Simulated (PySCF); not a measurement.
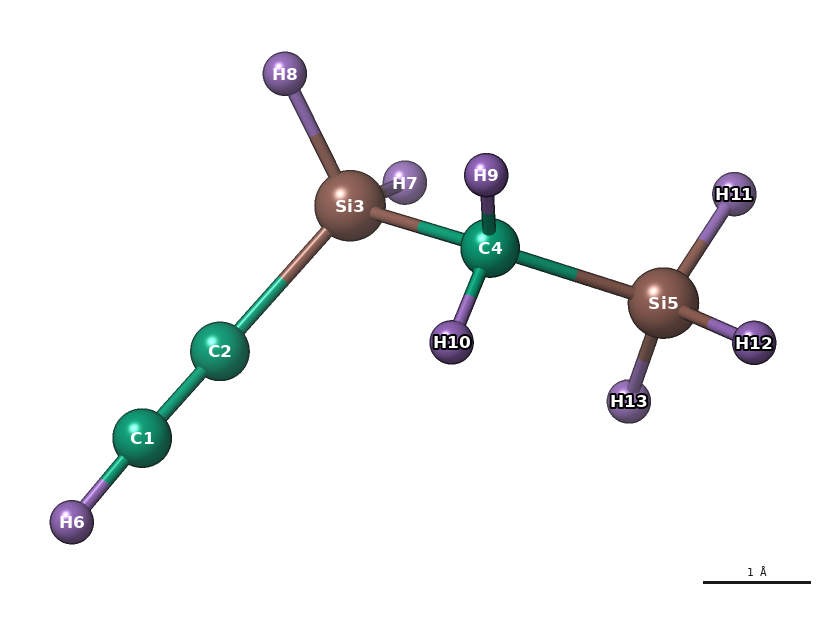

The view is orthographic, and the bar gives the scale. Geometry: a frame of a GFN2-xTB molecular-dynamics simulation, not a minimum.

Give an XYZ file in the frame of the picture: x to the right, y up, z towards the viewer, origin at the mean of the atomic positions.

```xyz
13
C3H8Si2
C   -2.78  -1.39   0.17
C   -2.05  -0.57  -0.28
Si  -0.82   0.80  -0.62
C    0.50   0.40   0.66
Si   2.13  -0.12   0.00
H   -3.45  -2.18   0.45
H   -0.30   1.02  -1.93
H   -1.44   2.05  -0.29
H    0.46   1.09   1.54
H    0.14  -0.49   1.17
H    2.80   0.91  -0.90
H    2.99  -0.49   1.13
H    1.81  -1.04  -1.10
```

Cost: the PBE0/pcSseg-1 NMR shielding run behind this (13 atoms in its input) needed 30 s on one thread of Intel Xeon at 2.5 GHz, with a peak memory of 0.76 GiB. The host was shared with other jobs, which can slow a run.
